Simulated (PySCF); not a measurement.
**One shape, several levels: YN2H4F (SMILES [NH2][Y]([NH2])[F])**

We compute a comparison of 6 runs (HF/STO-3G, HF/def2-SVP, PBE/STO-3G, PBE0/3-21G, CAM-B3LYP/def2-SVP, CCSD/STO-3G) of YN2H4F. The job is set up through a Python script.

The results are computed with PySCF 2.14.0.

**1. The molecule**

YN2H4F has 8 atoms, charge 0, and is taken as a singlet. As SMILES, `[NH2][Y]([NH2])[F]`. The coordinates come from a PBE0-D4/def2-TZVP relaxation. This is one conformer, not always the lowest.

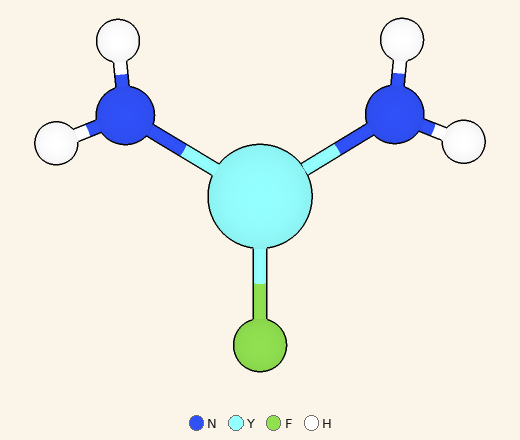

The structure, seen from a chosen angle (nitrogen blue, yttrium teal, fluorine green, hydrogen white).

**2. Energy and gradient at HF/STO-3G (run 1)**

input.py reads:

```python
# [NH2][Y]([NH2])[F]
import pyscf.grad
from pyscf import gto

mol = gto.Mole()
mol.atom = [
    ('N', (0.547200, 1.759400, -0.357300)),
    ('Y', (0.638000, -0.315500, 0.180600)),
    ('N', (-1.187700, -1.442400, 0.179000)),
    ('F', (2.388000, -1.181800, 0.667400)),
    ('H', (1.316200, 2.417500, -0.405900)),
    ('H', (-0.282500, 2.280900, -0.617000)),
    ('H', (-1.307300, -2.422900, 0.405200)),
    ('H', (-2.111800, -1.095200, -0.052000)),
]
mol.charge = 0
mol.basis = 'sto-3g'
mol.spin = 0
mol.verbose = 3
mol.max_memory = 1860
mol.build()

myscf = mol.RHF()
myscf.conv_tol = 1e-10
myscf.kernel()
if not myscf.converged:
    myscf = myscf.newton().run(myscf.mo_coeff, myscf.mo_occ)

energy = myscf.e_tot
print('Final energy', energy)
grad = myscf.Gradients().kernel()
myscf.analyze()
```

Started as:

```console
$ OMP_NUM_THREADS=1 python input.py
```

Standard output:

```text
converged SCF energy = -3459.91714985228
[... 15 lines left out ...]
MO #6   energy= -25.6205448979066  occ= 2
[... 7 lines left out ...]
MO #14  energy= -4.83418875103032  occ= 2
[... 7 lines left out ...]
MO #22  energy= -1.28430150447055  occ= 2
[... 7 lines left out ...]
MO #30  energy= -0.321242170156095 occ= 2
[... 7 lines left out ...]
MO #38  energy= 0.620998738447357  occ= 0
[... 7 lines left out ...]
MO #46  energy= 0.842933260990043  occ= 0
[... 9 lines left out ...]
Dipole moment(X, Y, Z, Debye): -0.82378,  0.40889, -0.22322
```

Wall time 4.2 s (1 thread of Intel Xeon at 2.70GHz, shared host); peak memory 0.12 GiB.

**3. Energy and forces at HF/def2-SVP (core potential) (run 2)**

run.py reads:

```python
from pyscf import gto

mol = gto.M(
    atom=[
    ('N', (0.547200, 1.759400, -0.357300)),
    ('Y', (0.638000, -0.315500, 0.180600)),
    ('N', (-1.187700, -1.442400, 0.179000)),
    ('F', (2.388000, -1.181800, 0.667400)),
    ('H', (1.316200, 2.417500, -0.405900)),
    ('H', (-0.282500, 2.280900, -0.617000)),
    ('H', (-1.307300, -2.422900, 0.405200)),
    ('H', (-2.111800, -1.095200, -0.052000)),
],
    basis='def2-svp',
    charge=0,
    max_memory=1860,
    ecp={'Y': 'def2-svp'},
    verbose=4,
)

hf = mol.RHF()
hf.conv_tol = 1e-10
hf.kernel()
if not hf.converged:
    hf = hf.newton().run(hf.mo_coeff, hf.mo_occ)

etot = hf.e_tot
print('E(%s) = %.9f' % ('HF', etot))
grad = hf.nuc_grad_method().kernel()
dip = hf.dip_moment()
pop, q = hf.mulliken_pop()
```

Started as:

```console
$ OMP_NUM_THREADS=1 python run.py
```

Standard output:

```text
PySCF version 2.14.0

[... 64 lines left out ...]
converged SCF energy = -248.541798992678
[... 12 lines left out ...]
Dipole moment(X, Y, Z, Debye): -1.98674,  0.98513, -0.54379
[... 102 lines left out ...]
charge of    7H =      0.12813
```

Wall time 9 s (1 thread of Intel Xeon at 2.70GHz, shared host); peak memory 0.19 GiB.

Runs 3 to 5 aren't shown in full; the table further down has their settings and results.

**4. A single-point energy at CCSD/STO-3G (run 6)**

job.py reads:

```python
from pyscf import gto, cc

mol = gto.M(
    atom=[
    ('N', (0.547200, 1.759400, -0.357300)),
    ('Y', (0.638000, -0.315500, 0.180600)),
    ('N', (-1.187700, -1.442400, 0.179000)),
    ('F', (2.388000, -1.181800, 0.667400)),
    ('H', (1.316200, 2.417500, -0.405900)),
    ('H', (-0.282500, 2.280900, -0.617000)),
    ('H', (-1.307300, -2.422900, 0.405200)),
    ('H', (-2.111800, -1.095200, -0.052000)),
],
    max_memory=1860,
    charge=0,
    verbose=4,
    spin=0,
    basis='sto-3g',
)

hf = mol.RHF()
hf.conv_tol = 1e-10
hf.kernel()
if not hf.converged:
    hf = hf.newton().run(hf.mo_coeff, hf.mo_occ)

mycc = cc.CCSD(hf, frozen=17)
mycc.kernel()
energy = mycc.e_tot
print('E(%s) = %.9f' % ('CCSD', energy))
dip = hf.dip_moment()
pop, q = hf.mulliken_pop()
```

Started as:

```console
$ OMP_NUM_THREADS=1 python job.py
```

Standard output:

```text
PySCF version 2.14.0

[... 70 lines left out ...]
converged SCF energy = -3459.91714985228
[... 12 lines left out ...]
Init t2, MP2 energy = -3460.13589815217  E_corr(MP2) -0.218748299886483
[... 20 lines left out ...]
CCSD converged
[... 2 lines left out ...]
Dipole moment(X, Y, Z, Debye): -0.82378,  0.40889, -0.22322
[... 55 lines left out ...]
charge of    7H =      0.10139
```

It took 2.9 s on 1 thread of Intel Xeon at 2.70GHz, shared host; peak memory 0.13 GiB.

**5. The series**

| run | level | core potential | integration grid | energy (Eh) | dipole moment (D) of the reference | HOMO energy (eV) | LUMO energy (eV) | wall time |
| --- | --- | --- | --- | --- | --- | --- | --- | --- |
| 1 | HF/STO-3G | – | – | -3459.917150 | 0.95 | -6.26 | 2.52 | 4.2 s |
| 2 | HF/def2-SVP (core potential) | def2-svp | – | -248.541799 | 2.28 | -9.86 | 0.75 | 9 s |
| 3 | PBE/STO-3G | – | 5 | -3462.484294 | 1.04 | -1.90 | -1.10 | 28 s |
| 4 | PBE0/3-21G | – | 5 | -3527.873868 | 2.14 | -5.80 | -0.95 | 24 s |
| 5 | CAM-B3LYP/def2-SVP (core potential) | def2-svp | 5 | -249.957501 | 2.28 | -7.92 | -0.70 | 47 s |
| 6 | CCSD/STO-3G | – | – | -3460.161638 | 0.95 | -6.26 | 2.52 | 2.9 s |

**6. Summary of results**

| quantity | value |
| --- | --- |
| run 6: total energy | -3460.16164 Eh |
| run 6: dipole moment (Hartree–Fock density) | 0.95 D |
| run 6: HOMO energy (Hartree–Fock orbitals) | -6.26 eV |
| run 6: LUMO energy (Hartree–Fock orbitals) | 2.52 eV |
| run 6: HOMO–LUMO gap (Hartree–Fock orbitals) | 8.78 eV |
| run 6: correlation energy (17 core orbitals frozen) | -244.5 mEh |
| run 6: T1 diagnostic | 0.033 |

What this shows: Over runs 1, 2, 3, 4, 5 the dipole moment (its size) runs from 0.95 D (HF/STO-3G) to 2.28 D (HF/def2-SVP). The two ends differ in basis and core potential. Over runs 1, 2, 3, 4, 5 the HOMO–LUMO gap runs from 0.80 eV (PBE/STO-3G) to 10.61 eV (HF/def2-SVP). The two ends differ in method and basis and core potential. Totals of different functionals can't be ranked against each other. Some runs of one species differ in core potentials or relativity; totals across that change don't compare. In run 6 the T1 diagnostic is large, so a single reference may not serve. In runs 1, 3, 6 the basis is minimal, so the values are rough. In runs 1, 3, 4, 6 relativity is left out where basis or elements ask for it. All runs together took 1.9 min, the longest 47 s.
